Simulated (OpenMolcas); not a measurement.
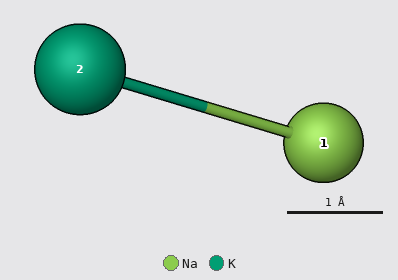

The structure (ball-and-stick view, seen at a tilt; atoms are numbered from 1 in the order of the input). Sticks mark near contacts. Bond lengths as drawn: K–Na 3.05 Å.

**KNa: single-point calculation**

System: KNa (Sodium Potassium), SMILES [Na][K].
Method: HF/ANO-R0, RHF, sfX2C (OpenMolcas 26.06).

The geometry comes from this level: GFN2-xTB.

## Input
```
* KNa Hartree-Fock

&GATEWAY
 Coord
 2
 angstrom
 Na       0.000000       0.000000       0.000000
 K        0.000000       0.000000       3.047590
 Basis=ANO-R0
 Group=NoSym

&SEWARD

&SCF
 PrOrbitals=1 1
```

Hardware: 1 thread of Arm Neoverse V1, 24 GiB of memory available, shared host.

Run as:
```bash
export MOLCAS_MEM=1860
pymolcas step1.inp > step1.log
```

## The program's output
```
--- Start Module: gateway ---

                                              &GATEWAY

                       available to each process: 1.9 GB of memory, 1 thread

++    Symmetry information:
      ---------------------

                    Character Table for C1

                             E
                    a        1  x, y, xy, Rz, z, xz, Ry, yz, Rx, I
--

++    Basis set information:
      ----------------------

      Basis set label: NA.ANO-R...3S1P.

      Electronic valence basis set:
      ------------------
      Associated Effective Charge  11.000000 au
      Associated Actual Charge     11.000000 au
      Nuclear Model: Finite nucleus - Gaussian distribution
        Gaussian exponent, Xi/bohr**(-2):  4.83497E+08

      Shell  nPrim  nBasis  Cartesian Spherical Contaminant
         s      16       3        X
         p       8       1        X

      Basis set label: K.ANO-R...4S2P.

      Electronic valence basis set:
      ------------------
      Associated Effective Charge  19.000000 au
      Associated Actual Charge     19.000000 au
      Nuclear Model: Finite nucleus - Gaussian distribution
        Gaussian exponent, Xi/bohr**(-2):  3.62281E+08

      Shell  nPrim  nBasis  Cartesian Spherical Contaminant
         s      19       4        X
         p      12       2        X
--

++    Molecular structure info:
      -------------------------

                    ************************************************
                    **** Cartesian Coordinates / bohr, angstrom ****
                    ************************************************

     Center  Label                x              y              z                     x              y              z
        1      NA1              0.000000       0.000000       0.000000              0.000000       0.000000       0.000000
        2      K2               0.000000       0.000000       5.759110              0.000000       0.000000       3.047590
--

            Nuclear Potential Energy             36.29032678 au

--- Stop Module: gateway /rc=_RC_ALL_IS_WELL_ ---

--- Start Module: seward ---

                                              &SEWARD

                       available to each process: 1.9 GB of memory, 1 thread

               SEWARD will generate:
                  Multipole Moment integrals up to order  2
                  Kinetic Energy integrals
                  Nuclear Attraction integrals (finite nuclei - Gaussian type)
                  One-Electron Hamiltonian integrals
                  Velocity integrals
                  Relativistic X2C integrals
                  Orbital angular momentum around (  0.0000   0.0000   3.6220 )
                  Velocity quadrupole around (  0.0000   0.0000   3.6220 )
                  Atomic mean-field integrals
                  Two-Electron Repulsion integrals

                   Integrals are discarded if absolute value <: 1.00E-14
                   Integral cutoff threshold is set to       <: 1.00E-16

            Nuclear Potential Energy             36.29032678 au

      Basis set specifications :
      Symmetry species         a
      Basis functions           16

--- Stop Module: seward /rc=_RC_ALL_IS_WELL_ ---

--- Start Module: scf ---

                                                &SCF

                       available to each process: 1.9 GB of memory, 1 thread

++    Input section:
      --------------

      Header of the integral files:

      Cartesian coordinates in angstrom:
      -----------------------------------------------------
      No.  Label        X            Y            Z
      -----------------------------------------------------
       1   NA1        0.00000000   0.00000000   0.00000000
       2   K2         0.00000000   0.00000000   3.04759000
      -----------------------------------------------------
      Nuclear repulsion energy =   36.29032678
--

++    Orbital specifications:
      -----------------------

      Symmetry species               1
                                     a
      Frozen orbitals                0
      Occupied orbitals             15
      Secondary orbitals             1
      Deleted orbitals               0
      Total number of orbitals      16
      Number of basis functions     16
--

      Molecular charge                           0.000

++    Optimization specifications:
      ----------------------------

      SCF Algorithm: Conventional
      Minimized density differences are used
      Number of density matrices in core                 5
      Maximum number of NDDO SCF iterations            400
      Maximum number of HF SCF iterations              400
      Threshold for SCF energy change             1.00E-09
      Threshold for density matrix                1.00E-04
      Threshold for Fock matrix                   1.50E-04
      Threshold for linear dependence             1.00E-09
      Threshold at which DIIS is turned on        1.50E-01
      Maximum depth in the DIIS procedure                5
      Maximum depth in the BFGS Hessian update          30
      Threshold at which QNR/C2DIIS is turned on  7.50E-02
      Threshold for Norm(delta) (QNR/C2DIIS)      1.00E-03
      All orbitals punched on: SCFORB
--

      Input vectors read from INPORB
      Orbital file label: *Guess orbitals

++ Convergence information
                                   SCF        iterations: Energy and convergence statistics

Iter     Tot. SCF        One-elec.       Two-elec.     Energy      Max Dij or  Max Fij      DNorm      TNorm      AccCon     Time
         Energy          Energy          Energy        Change      Delta Norm                                                in Sec.
   1  -763.514939018 -1127.715537006   327.910271204   0.00E+00    2.49E-02*   3.92E-02*    7.66E+00   9.55E+01   None         0.
   2  -763.515846807 -1127.676445829   327.870272238  -9.08E-04*   4.21E-03*   2.18E-03*    8.84E-02   9.55E+01   EDIIS        0.
   3  -763.515855406 -1127.672331369   327.866149180  -8.60E-06*   6.28E-04*   2.37E-04*    4.47E-03   9.55E+01   c2DIIS       0.
   4  -763.515855576 -1127.671874467   327.865692106  -1.71E-07*   7.29E-05    1.25E-05     2.51E-04   9.55E+01   QNRc2DIIS    0.
   5  -763.515855579 -1127.671864784   327.865682422  -2.31E-09*   2.19E-05    2.90E-06     1.12E-05   9.55E+01   QNRc2DIIS    0.
   6  -763.515855579 -1127.671860756   327.865678393  -1.29E-10    8.93E-08    6.61E-08     2.82E-04   9.55E+01   QNRc2DIIS    0.

       Convergence after   6 Iterations
--

 *****************************************************************************************************************************
 *                                             SCF/KS-DFT Program, Final results                                             *
 *                                                       Final Results                                                       *
 *****************************************************************************************************************************

::    Total SCF energy                               -763.5158555789
      One-electron energy                           -1127.6718607559
      Two-electron energy                             327.8656783930
      Nuclear repulsion energy                         36.2903267840
      Kinetic energy (interpolated)                   778.4946338994
      Virial theorem                                    0.9807593043
      Total spin, S(S+1)                                0.0000000000
      Total spin, S                                     0.0000000000
      Max non-diagonal density matrix element           0.0000001603
      Max non-diagonal Fock matrix element              0.0000000127

      All orbitals with orbital energies smaller than  E(LUMO)+0.5 are printed

++    Molecular orbitals:
      -------------------

      Title: SCF orbitals

      Molecular orbitals for symmetry species 1: a

          Orbital            1         2         3         4         5         6         7         8         9        10
          Energy         -134.1396  -40.5175  -14.6069  -11.5300  -11.5298  -11.5298   -2.7905   -1.7714   -1.5036   -1.5015
          Occ. No.          2.0000    2.0000    2.0000    2.0000    2.0000    2.0000    2.0000    2.0000    2.0000    2.0000

          Orbital           11        12        13        14        15        16
          Energy           -1.5015   -0.9664   -0.9631   -0.9631   -0.1556    0.0170
          Occ. No.          2.0000    2.0000    2.0000    2.0000    2.0000    0.0000

--

++    Molecular charges:
      ------------------

      Mulliken charges per centre and basis function type
      ---------------------------------------------------

                NA1     K2
      1s       2.0000  2.0000
      2s       2.0000  2.0000
      2px      2.0000  2.0000
      2pz      1.9999  2.0000
      2py      2.0000  2.0000
      3s       1.1300  2.0000
      3px      0.0000  2.0000
      3pz      0.0000  1.9990
      3py      0.0000  2.0000
      4s       0.0000  0.8711
      Total   11.1299 18.8701

      N-E     -0.1299  0.1299

      Total electronic charge=   30.000000

      Total            charge=   -0.000000
--

++    Static properties:
      ------------------

      LoProp Charges per center

                   NA1      K2
      Nuclear     11.0000  19.0000
      Electronic -11.1064 -18.8936

      Total       -0.1064   0.1064
--

++    Natural Bond Order analysis
      ---------------------------
      Based on LoProp computed density
      -------------------------------------------------------------------------------------
      Atom A       Atom B       Bond Order
        NA1          K2             0.750
      -------------------------------------------------------------------------------------
      NBO located      1.499 electrons involved in    1 bonds.
      The remaining   13.841 electrons are to be considered as diffuse
--

++    Molecular properties:
      ---------------------

      Charge (e):
                      =   -0.0000
      Dipole Moment (debye):
      Origin of the operator (angstrom)=    0.0000    0.0000    1.9167
                   X=  8.1816E-16               Y=  1.4732E-14               Z=  3.0723E+00           Total=  3.0723E+00
      Quadrupole Moment (debye*angstrom):
      Origin of the operator (angstrom)=    0.0000    0.0000    1.9167
                  XX= -3.4810E+01              XY= -6.9190E-16              XZ= -9.0653E-15              YY= -3.4810E+01
                  YZ=  2.7978E-14              ZZ= -2.9653E+01
      In traceless form (debye*angstrom)
                  XX= -2.5787E+00              XY= -1.0379E-15              XZ= -1.3598E-14              YY= -2.5787E+00
                  YZ=  4.1968E-14              ZZ=  5.1574E+00
--

--- Stop Module: scf /rc=_RC_ALL_IS_WELL_ ---

.##################.
.# Happy landing! #.
.##################.

    Timing: Wall=1.74 User=1.29 System=0.45
```

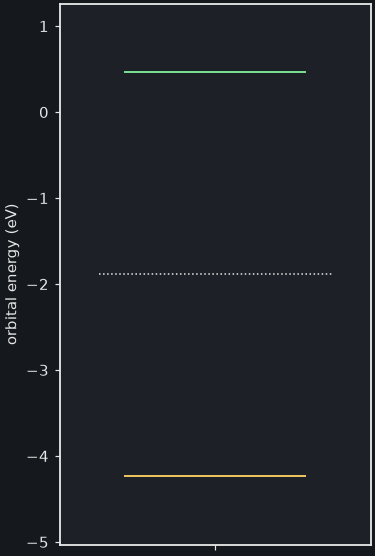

Orbital energies near the frontier; the dotted line parts filled from empty levels, and levels within 0.02 eV of each other stand side by side. Highest filled −4.23 eV, lowest empty 0.46 eV, 4.69 eV apart.

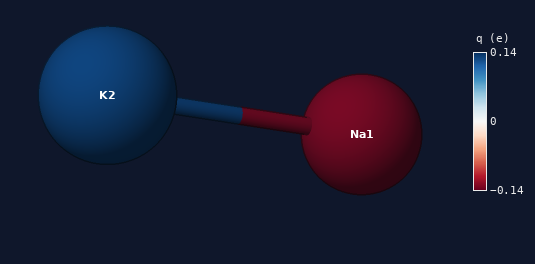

Mulliken charges, as the colour of each atom (ball-and-stick view, seen at a tilt; atoms are numbered from 1 in the order of the input). By element: Na −0.13 and K +0.13 e.

## Key numbers

| quantity | value |
| --- | --- |
| outcome | converged |
| total energy | −763.515856 hartree |
| basis functions | 16 |
| HOMO | −4.23 eV |
| LUMO | 0.46 eV |
| dipole moment | 3.07 debye |
| wall time | 2 s |
| peak memory | 0.37 GiB |
